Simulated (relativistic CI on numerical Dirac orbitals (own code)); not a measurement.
```
atom Mn  Z=25  charge=5  electrons=20
nucleus A=55  rms_radius_fm=3.7057
hamiltonian dirac-coulomb  breit=on  qed=on  c_scale=1
orbitals kli  potential=per-configuration
slater_scale 0.8
correlation none
mixing on
configurations
  [Ar] 3d2
  [He] 2s2 2p5 3s2 3p6 3d3
end
absorption L2,3 T=300 lorentz=0.4 gauss=0.3
crystal_field Oh 10Dq=17600
```

Launched with (the task file carries these settings):
```bash
python run_levels.py task.json out
```

Multiplet model: relativistic Dirac–Coulomb–Breit theory, one configuration a step, Slater integrals scaled by 0.8, 300 K, Voigt broadening (Lorentzian 0.4 eV, Gaussian 0.3 eV full widths), computed with a radial Dirac CI code.

The L₂,₃ X-ray absorption spectrum that results:

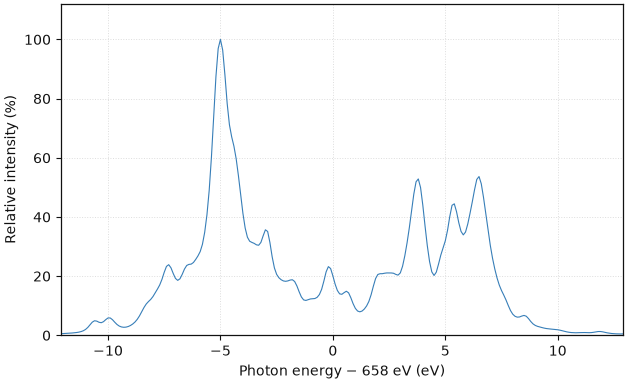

The main maxima lie at 650.7 eV (24), 653.0 eV (100), 655.0 eV (36), 657.8 eV (23), 658.6 eV (15), 660.4 eV (21), 661.8 eV (53), 663.4 eV (44) and 664.5 eV (54), heights in % of the largest; the centroid is at 657.6 eV. The lower edge holds 0.58 of the intensity (branching ratio, edges parted at 659 eV, split at the minimum of the curve and uncertain by about 0.02), and the core spin-orbit splitting of the orbitals is 10.8 eV. The ground state has S = 1.00.

Note: free-ion energies, so absolute edge positions are off by a few eV from solids.
